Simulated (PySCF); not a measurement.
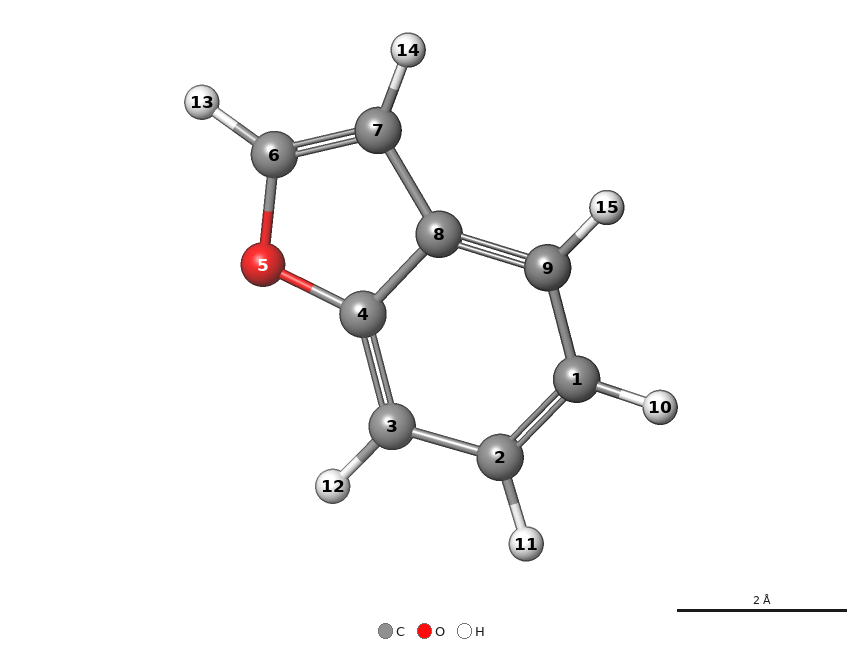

Orthographic view with a scale bar. The geometry was computed by an optimisation with GFN2-xTB. No frequency run is at hand to confirm it as a minimum.

Write Cartesian coordinates in Å in the frame of the picture: x to the right, y up, z towards the viewer, origin at the mean of the atomic positions.

```xyz
15
C8H6O
C    1.72  -1.00   0.37
C    0.82  -1.93  -0.14
C   -0.46  -1.56  -0.50
C   -0.81  -0.23  -0.33
O   -2.00   0.36  -0.61
C   -1.86   1.67  -0.27
C   -0.63   1.95   0.21
C    0.09   0.72   0.19
C    1.38   0.32   0.55
H    2.72  -1.33   0.64
H    1.13  -2.95  -0.26
H   -1.17  -2.27  -0.90
H   -2.72   2.29  -0.43
H   -0.28   2.91   0.54
H    2.08   1.04   0.95
```

Cost: the TDDFT CAM-B3LYP/def2-SVPD run behind this (15 atoms in its input) took 63 s of wall time on one thread (processor not recorded).
